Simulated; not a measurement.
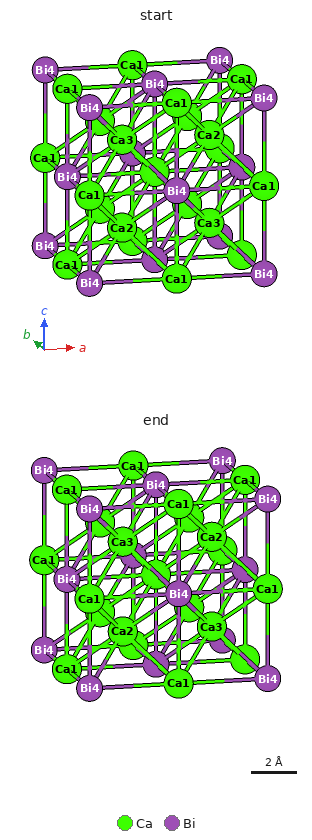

The structure of solid Ca$_{3}$Bi (built on the BiF3 (D0_3)_225 type) before (top) and after (bottom) a relaxation, at one scale.

A ball-and-stick model of the conventional cell (4 times the calculation's cell), seen slightly off an axis. Lengths and directions refer to the drawn axes.

Case: anti-BiF3 (D0_3) type (Fm-3m, No. 225).

The calculation used DFT PBE, scalar-relativistic, plane waves, PAW. Settings: plane-wave cutoff 420 eV; k-point mesh 10 × 10 × 10; occupations gaussian; smearing width 0.1 eV; no spin polarisation; cell and atoms relaxed; force threshold 0.01 eV/Å; at most 80 steps.

> What changed between the two?

After 2 accepted moves (3 points after the start) the energy has fallen by 37.0 meV per cell of the calculation. All forces vanish by symmetry, so only the cell relaxes. Pressure: 1.41 GPa at the start and 0.03 GPa at the end. At 1 point the geometry stayed and the basis and grid were re-selected for the new cell (energy shift of 0.6 meV per cell of the calculation at most each time). The atoms keep their places relative to the cell (all moves are under 0.005 Å). Cell: a = b = c 8.079 → 8.251 Å (+2.1 %). Volume +6.5 %. Near-neighbour distances that change, for instance: Ca1–Bi4 4.040 → 4.125 Å, Ca2–Bi4 3.498 → 3.573 Å, Ca1–Ca2 3.498 → 3.573 Å. The space group stays Fm-3m (No. 225). The run took 44 s on 1 thread of AMD EPYC 7R43 64-Core Processor (Zen 3), with other jobs on the host, peak memory 0.52 GiB.
